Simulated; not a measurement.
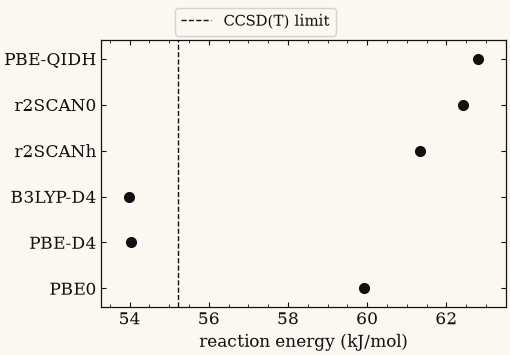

Electronic reaction energy of C₂H₄AlBr ([Br][Al]1[CH2][CH2]1) + SnH₂Cl₂ ([Cl][SnH2][Cl]) → C₂H₅Al ([CH2]1[CH2][AlH]1) + SnHBrCl₂ ([Cl][SnH]([Cl])[Br]) (SMILES in brackets) at several levels (functionals in def2-TZVPP unless a basis is named), isolated molecules at PBE0-D4 triple-zeta geometries, minima by their frequencies, no zero-point or thermal terms. The line is frozen-core CCSD(T) at the basis limit (MP2 extrapolated from triple and quadruple zeta, plus CCSD(T) less MP2 in a smaller set). PBE-QIDH holds a correlation term that converges slowly with the basis, so part of the distance to the limit is basis error. No dispersion term is added to PBE-QIDH, r2SCAN0, r2SCANh and PBE0. Core potentials past Kr. The limit lies 10.5 kJ/mol from CCSD(T)/def2-TZVPP, so the line itself is uncertain by a part of that.

What do zero-point energy and temperature add?

Zero-point change −2.7 kJ/mol; at 298.15 K and 1 bar the CCSD(T) limit plus thermal terms gives an enthalpy of reaction of 53.5 and a free energy of 52.6 kJ/mol (harmonic PBE0-D4 modes, ideal gas).

Give the values.

| level | kJ/mol | less CCSD(T) limit |
| --- | --- | --- |
| PBE-QIDH | 62.8 | 7.6 |
| r2SCAN0 | 62.4 | 7.2 |
| r2SCANh | 61.3 | 6.1 |
| B3LYP-D4 | 54.0 | −1.2 |
| PBE-D4 | 54.0 | −1.2 |
| PBE0 | 59.9 | 4.7 |
| CCSD(T) limit | 55.2 | 0.0 |

Caveats: no scalar relativity up to krypton; outer-core shells are correlated without core-valence functions, which makes the correlated values less sure; spin-orbit coupling is left out, and with Sn it can shift these values.
